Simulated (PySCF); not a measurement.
NMR shielding calculation, with input and output: C5H3F3O2

- system: C5H3F3O2
- method: common gauge origin LC-wPBE/6-31++G** NMR shielding, non-relativistic, gas phase (PySCF 2.14.0)

Some settings of this run were made unusual or wrong on purpose. The geometry comes from this level: GFN2-xTB. Figures and captions count atoms from 1; the log counts them from 0 in places.

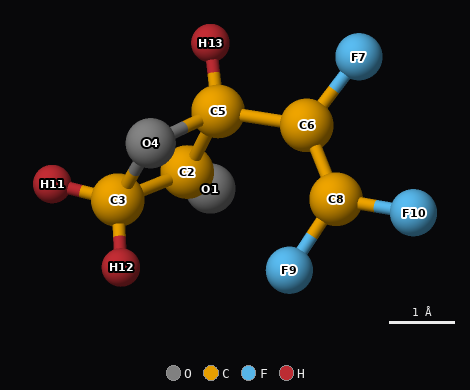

Figure 1. The input geometry (ball-and-stick view, seen at a tilt; atoms are numbered from 1 in the order of the input). Bond lengths as drawn: C–C 1.33 to 1.54 Å, C–F 1.32 to 1.34 Å, C–H 1.09 to 1.10 Å and C–O 1.19 to 1.43 Å.

**The input**
```
{"job": {"kind": "nmr", "xc": "LC-wPBE", "basis": "6-31++G**", "pop": false, "gauge": [10, 10, 10], "scf": {"level_shift": 2.0, "max_cycle": 66}}, "charge": 0, "multiplicity": 1}
O      1.315793    -1.853224     0.645296
C      1.126843    -0.717439     0.358052
C      1.697149     0.305151    -0.589060
O      0.727747     1.263611    -0.147674
C      0.132399     0.369823     0.798437
C     -1.320260     0.096231     0.575947
F     -2.108399     0.194504     1.658791
C     -1.862374    -0.227637    -0.595014
F     -1.151515    -0.371017    -1.702488
F     -3.141868    -0.450714    -0.820978
H      2.723244     0.619570    -0.382050
H      1.591158     0.062309    -1.649636
H      0.265695     0.709318     1.832649
```

The first line tells a small driver script what to run in PySCF; the rest is the geometry in Å.

Launch command:
```bash
OMP_NUM_THREADS=1 python <driver script> task.json out
```

**Log**
```
final grid: 129384 points
cycle   1  E = -640.7915886760  dE =  3.183e+00  |g| = 2.079e+00  |ddm| = 4.190e+00
cycle   2  E = -641.6301608185  dE = -8.386e-01  |g| = 7.516e-01  |ddm| = 1.619e+00
cycle   3  E = -641.7518047320  dE = -1.216e-01  |g| = 4.616e-01  |ddm| = 9.475e-01
cycle   4  E = -641.8009976430  dE = -4.919e-02  |g| = 3.070e-01  |ddm| = 6.115e-01
cycle   5  E = -641.8249119748  dE = -2.391e-02  |g| = 2.111e-01  |ddm| = 4.969e-01
cycle   6  E = -641.8365262600  dE = -1.161e-02  |g| = 1.498e-01  |ddm| = 3.572e-01
cycle   7  E = -641.8425685926  dE = -6.042e-03  |g| = 1.083e-01  |ddm| = 2.563e-01
cycle   8  E = -641.8458604142  dE = -3.292e-03  |g| = 8.245e-02  |ddm| = 1.910e-01
cycle   9  E = -641.8477629332  dE = -1.903e-03  |g| = 6.320e-02  |ddm| = 1.350e-01
cycle  10  E = -641.8488938848  dE = -1.131e-03  |g| = 4.904e-02  |ddm| = 1.005e-01
cycle  11  E = -641.8495661067  dE = -6.722e-04  |g| = 3.813e-02  |ddm| = 7.754e-02
cycle  12  E = -641.8499662617  dE = -4.002e-04  |g| = 3.064e-02  |ddm| = 6.343e-02
cycle  13  E = -641.8502204589  dE = -2.542e-04  |g| = 2.449e-02  |ddm| = 5.322e-02
cycle  14  E = -641.8503812176  dE = -1.608e-04  |g| = 1.961e-02  |ddm| = 4.435e-02
cycle  15  E = -641.8504850705  dE = -1.039e-04  |g| = 1.552e-02  |ddm| = 3.734e-02
cycle  16  E = -641.8505489143  dE = -6.384e-05  |g| = 1.242e-02  |ddm| = 2.960e-02
cycle  17  E = -641.8505891663  dE = -4.025e-05  |g| = 1.007e-02  |ddm| = 2.421e-02
cycle  18  E = -641.8506157591  dE = -2.659e-05  |g| = 8.111e-03  |ddm| = 2.009e-02
cycle  19  E = -641.8506331975  dE = -1.744e-05  |g| = 6.516e-03  |ddm| = 1.645e-02
cycle  20  E = -641.8506444411  dE = -1.124e-05  |g| = 5.240e-03  |ddm| = 1.328e-02
cycle  21  E = -641.8506517022  dE = -7.261e-06  |g| = 4.237e-03  |ddm| = 1.060e-02
cycle  22  E = -641.8506562761  dE = -4.574e-06  |g| = 3.418e-03  |ddm| = 8.648e-03
cycle  23  E = -641.8506594089  dE = -3.133e-06  |g| = 2.765e-03  |ddm| = 6.970e-03
cycle  24  E = -641.8506614860  dE = -2.077e-06  |g| = 2.239e-03  |ddm| = 5.690e-03
cycle  25  E = -641.8506628646  dE = -1.379e-06  |g| = 1.820e-03  |ddm| = 4.641e-03
cycle  26  E = -641.8506637836  dE = -9.191e-07  |g| = 1.477e-03  |ddm| = 3.802e-03
cycle  27  E = -641.8506643942  dE = -6.106e-07  |g| = 1.198e-03  |ddm| = 3.121e-03
cycle  28  E = -641.8506648045  dE = -4.102e-07  |g| = 9.725e-04  |ddm| = 2.556e-03
cycle  29  E = -641.8506650728  dE = -2.684e-07  |g| = 7.883e-04  |ddm| = 2.103e-03
cycle  30  E = -641.8506652501  dE = -1.772e-07  |g| = 6.397e-04  |ddm| = 1.725e-03
cycle  31  E = -641.8506653680  dE = -1.180e-07  |g| = 5.188e-04  |ddm| = 1.426e-03
cycle  32  E = -641.8506654464  dE = -7.832e-08  |g| = 4.214e-04  |ddm| = 1.174e-03
cycle  33  E = -641.8506654986  dE = -5.227e-08  |g| = 3.422e-04  |ddm| = 9.672e-04
cycle  34  E = -641.8506655336  dE = -3.498e-08  |g| = 2.782e-04  |ddm| = 8.001e-04
cycle  35  E = -641.8506655791  dE = -4.553e-08  |g| = 2.264e-04  |ddm| = 6.623e-04
cycle  36  E = -641.8506655665  dE =  1.260e-08  |g| = 1.845e-04  |ddm| = 5.485e-04
cycle  37  E = -641.8506655771  dE = -1.055e-08  |g| = 1.504e-04  |ddm| = 4.560e-04
cycle  38  E = -641.8506655873  dE = -1.024e-08  |g| = 1.226e-04  |ddm| = 3.797e-04
cycle  39  E = -641.8506655921  dE = -4.760e-09  |g| = 9.980e-05  |ddm| = 3.174e-04
cycle  40  E = -641.8506655952  dE = -3.168e-09  |g| = 8.135e-05  |ddm| = 2.629e-04
cycle  41  E = -641.8506655974  dE = -2.110e-09  |g| = 6.623e-05  |ddm| = 2.189e-04
cycle  42  E = -641.8506655988  dE = -1.403e-09  |g| = 5.391e-05  |ddm| = 1.821e-04
cycle  43  E = -641.8506655997  dE = -9.341e-10  |g| = 4.393e-05  |ddm| = 1.514e-04
cycle  44  E = -641.8506656003  dE = -6.221e-10  |g| = 3.580e-05  |ddm| = 1.261e-04
cycle  45  E = -641.8506656007  dE = -4.156e-10  |g| = 2.917e-05  |ddm| = 1.050e-04
level shift removed, Fock matrix diagonalised once more
converged SCF energy = -641.8506656007

GIAO shielding tensors (ppm)
atom      isotropic    diamagn.    paramagn.     s11        s22        s33       span
  0 O     -438.137     217.980    -656.117   -796.305   -717.618    199.512    995.817
  1 C      220.099     792.307    -572.208    127.331    214.452    318.514    191.184
  2 C      242.455     713.597    -471.142   -100.042    290.727    536.680    636.722
  3 O      616.057    1283.779    -667.722    117.740    717.077   1013.355    895.615
  4 C      402.084    1217.788    -815.705    116.931    479.061    610.259    493.329
  5 C      241.831     738.230    -496.399    104.611    284.163    336.720    232.110
  6 F      521.469     769.324    -247.856      7.083    535.063   1022.260   1015.177
  7 C      230.490     249.684     -19.194     89.982    286.885    314.601    224.620
  8 F        4.970     -83.269      88.239   -522.146    -96.202    633.258   1155.404
  9 F     -320.611    -589.928     269.317   -798.450   -592.546    429.164   1227.614
 10 H      376.792    1192.557    -815.765    -81.900    515.001    697.274    779.174
 11 H     -138.656    -595.854     457.198   -479.455   -235.256    298.744    778.199
 12 H      526.509    1642.638   -1116.129     17.555    716.609    845.363    827.808
```

**What the run reported**

```json
{"quantity": "outcome", "value": "converged"}
{"quantity": "total energy", "value": "−641.850666 hartree"}
{"quantity": "HOMO", "value": "−10.26 eV"}
{"quantity": "LUMO", "value": "0.78 eV"}
{"quantity": "dipole moment", "value": "1.98 D"}
{"quantity": "isotropic shielding, O", "value": "−438.1 to 616.1 ppm"}
{"quantity": "isotropic shielding, C", "value": "220.1 to 402.1 ppm"}
{"quantity": "isotropic shielding, F", "value": "−320.6 to 521.5 ppm"}
{"quantity": "isotropic shielding, H", "value": "−138.7 to 526.5 ppm"}
{"quantity": "hardware", "value": "1 CPU thread, shared host"}
{"quantity": "wall time", "value": "1.7 min"}
{"quantity": "peak memory", "value": "0.88 GiB"}
```

**What went wrong**

Some settings of this run were drawn to be unusual or wrong; see gauge = [10, 10, 10]. It converged; results that depend on the unusual settings are not reference values.

Hardware used: one thread of Arm Neoverse V2. The machine was shared with other jobs.
